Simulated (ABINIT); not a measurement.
# How the atoms of SnSe₂ vibrate

SnSe₂ in the cubic space group Fm3̄m, with a = 6.739 Å. The arrows show how the atoms move in two of the vibrations at the zone centre; half a period later all arrows turn round. Modes computed with LDA in ABINIT, at the computed lattice constants.

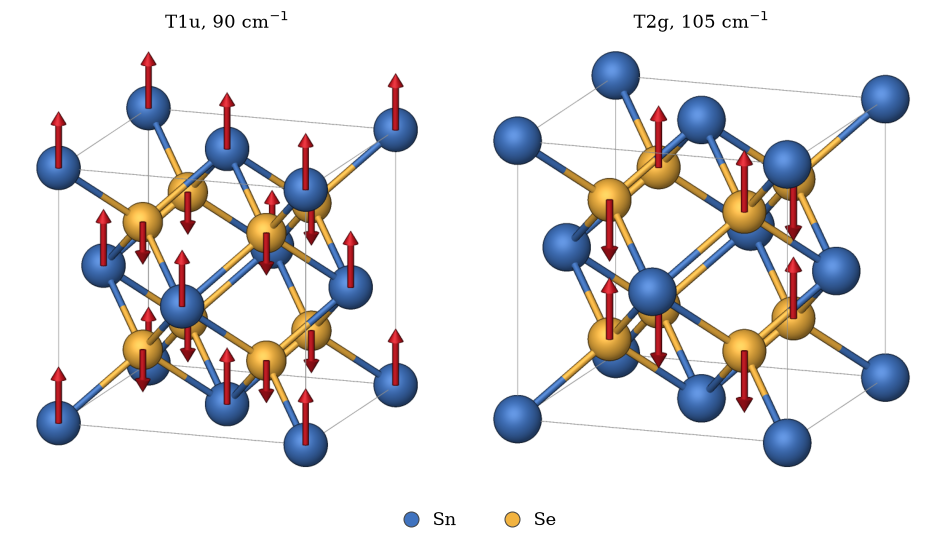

- The T1u mode at 90 cm⁻¹ is threefold, so the motion can also point elsewhere; in it Sn has 57 % of the kinetic energy.
- The T2g mode at 105 cm⁻¹ is threefold, so the motion can also point elsewhere; in it only Se atoms move.

The structure was drawn up for calculations; no measured crystal of this kind stands behind it.

Measured cost of this study's runs, whether or not they are used above (ABINIT, LDA, SnSe2, 3 atoms, k-mesh 10×10×10, cutoff 18 Ha), on shared hosts:

| run | hardware | wall time |
| --- | --- | --- |
| single point | 8 MPI ranks of Arm Neoverse V2 | 14 s |
| zone-centre linear response | 8 MPI ranks of Arm Neoverse V2 | 2.4 min |
| zone-centre analysis | 1 thread of Arm Neoverse V2 | 0.57 s |

Each time is that of one step. Some steps read the files of earlier runs, which need not all be listed here.
